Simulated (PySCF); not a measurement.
# FH11Si6: what the fields show

Input

```
{"job": {"kind": "nmr", "xc": "PBE0", "basis": "pcSseg-1"}, "charge": 0, "multiplicity": 1}
Si     2.074275     0.829711    -0.383750
Si     1.731379    -1.213714     0.718585
Si    -0.227764    -2.189973    -0.131661
Si    -2.068039    -0.797937     0.304459
Si    -1.720265     1.252068    -0.783961
Si     0.221888     2.158884     0.172528
F      0.040531     2.024323     1.799455
H      3.359832     1.473770     0.031523
H      2.089041     0.615741    -1.866189
H      2.899860    -2.130977     0.533348
H      1.555516    -0.938646     2.178707
H     -0.081751    -2.338215    -1.615409
H     -0.442072    -3.546794     0.464176
H     -2.160209    -0.542753     1.775800
H     -3.337618    -1.442977    -0.157574
H     -2.893889     2.167336    -0.625864
H     -1.473722     1.020138    -2.243193
H      0.415107     3.608377    -0.138982
```

Launched as:

```sh
OMP_NUM_THREADS=1 python cluster_run.py task.json out
```

Geometry: PBE0-D3(BJ)/def2-SVP.

Method: PySCF, PBE0/pcSseg-1, SCF density, gas phase, non-relativistic.

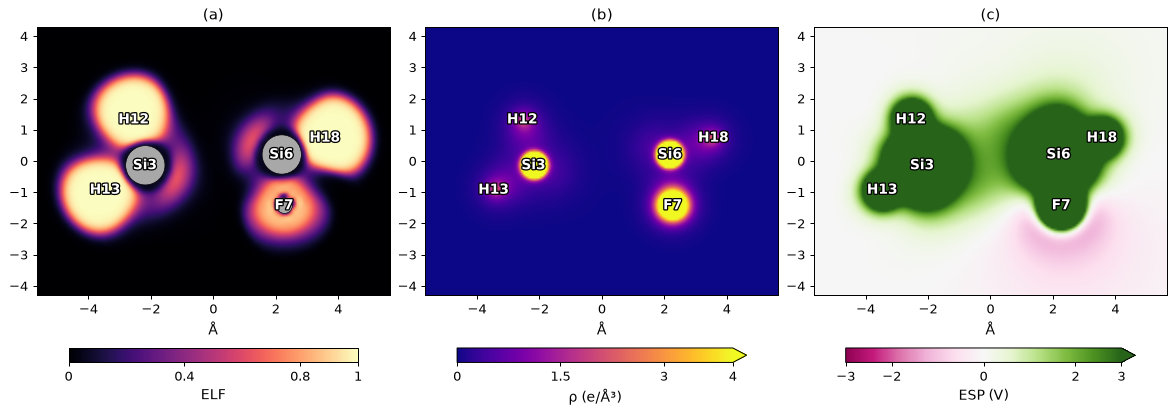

Figure 1. (a) ELF; (b) total electron density; (c) electrostatic potential on the plane of atoms H12, Si3 and H13. Grey discs cover the atomic cores in the ELF map.

> What does the map show?

The section cuts through Si, F and H sites.
Si–F (1.64 Å): the density is about 0.99 e/Å³ at the midpoint; the ELF peaks at about 0.85 in the valence shell of F, 0.6 Å from its nucleus, and is about 0.50 at the midpoint.
Si–H (1.50 Å): ρ is about 0.79 e/Å³ halfway; the ELF climbs to about 1 towards the hydrogen, as it does in any bond to H.
The ELF also peaks beside F7, away from the bonds: lone-pair regions.
In this plane, outside the dense part of the molecule, the potential is most negative (−1.2 V) near F7.

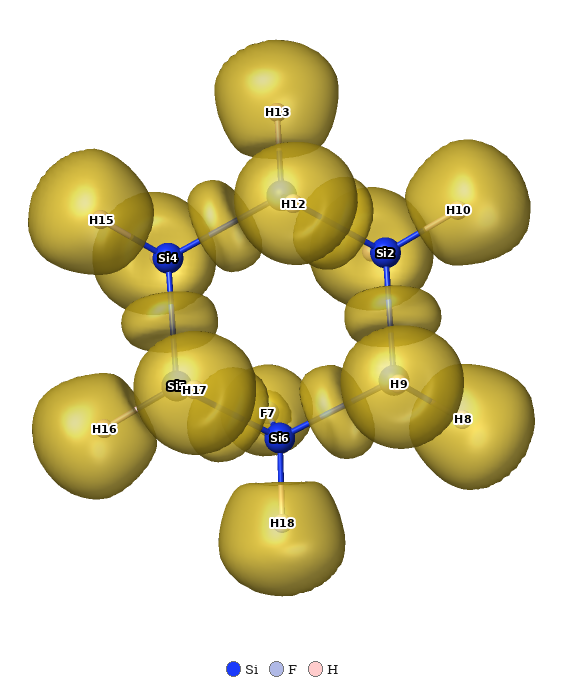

Figure 2. Isosurface of the ELF at 0.75 (yellow), seen across its widest extent. Only the valence region is drawn (cores and ρ < 0.01 e/Å³ removed).

> Identify the bonds, lone pairs and shells in this picture.

The surface consists of six regions between bonded Si–Si atoms (shared pairs), eleven regions around hydrogen nuclei and one region wrapped around F (its lone pairs, merged into a ring or cap).


 Si–Si (2.35 Å): the ELF peaks at about 1 between the atoms: localised, covalent bonding.

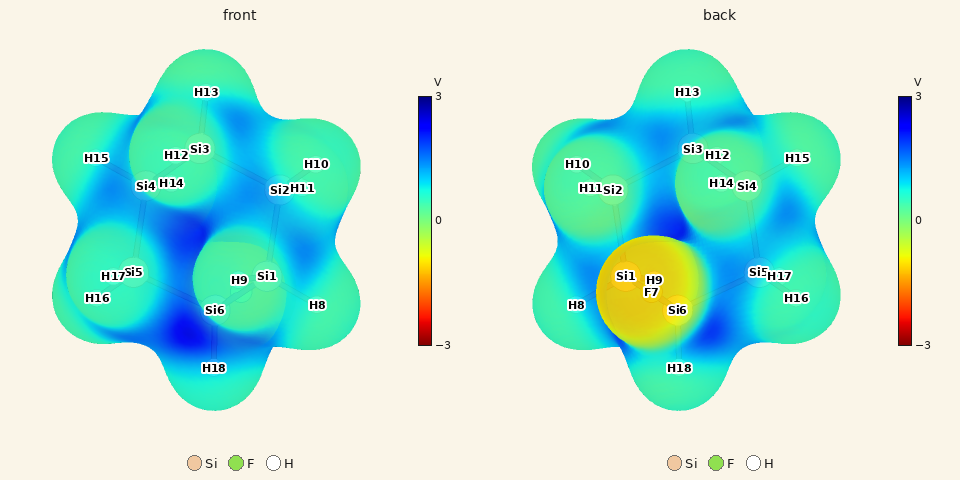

Figure 3. The molecular electrostatic potential painted on the density surface at 0.004 e/bohr³, seen from the front and from behind; red is negative and blue positive.

> Describe the electrostatic potential map.

The most negative region (about −1.1 V) lies over F7, the most positive (about +2.1 V) over Si6.

The PBE0/pcSseg-1 NMR shielding run behind this (18 atoms in its input) took 57 s of wall time on one thread of Arm Neoverse V1, with a peak memory of 1.1 GiB. The host was shared with other jobs, which can slow a run.
